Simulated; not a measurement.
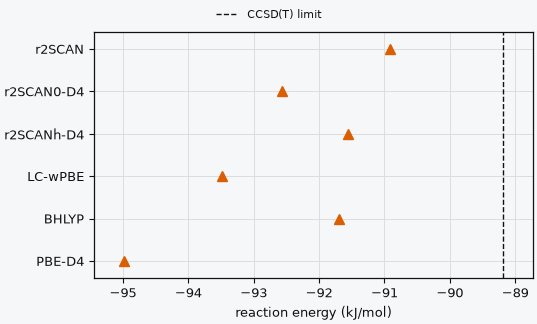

Electronic reaction energy of CH₉BSi₂ (B[SiH](C)[SiH3]) + C₂H₁₀BNSi (BN([SiH3])CC) → C₂H₉B₂N (BN(B)CC) + CH₁₀Si₃ (C[SiH]([SiH3])[SiH3]) (SMILES in brackets) at several levels (functionals in def2-TZVPP unless a basis is named), isolated molecules at PBE0-D4 triple-zeta geometries, minima by their frequencies, no zero-point or thermal terms. The line is frozen-core CCSD(T) at the basis limit (MP2 extrapolated from triple and quadruple zeta, plus CCSD(T) less MP2 in a smaller set). No dispersion term is added to r2SCAN, LC-wPBE and BHLYP.

What range do the values span, the line included?

From −95.0 kJ/mol (PBE-D4) to −89.2 kJ/mol (CCSD(T) limit).

Which level comes closest to the line (CCSD(T) limit), and which misses most?

Closest r2SCAN (−90.9 kJ/mol), against −89.2 kJ/mol; farthest PBE-D4 (−95.0 kJ/mol).

Known limits of this run: one conformer of each flexible molecule.
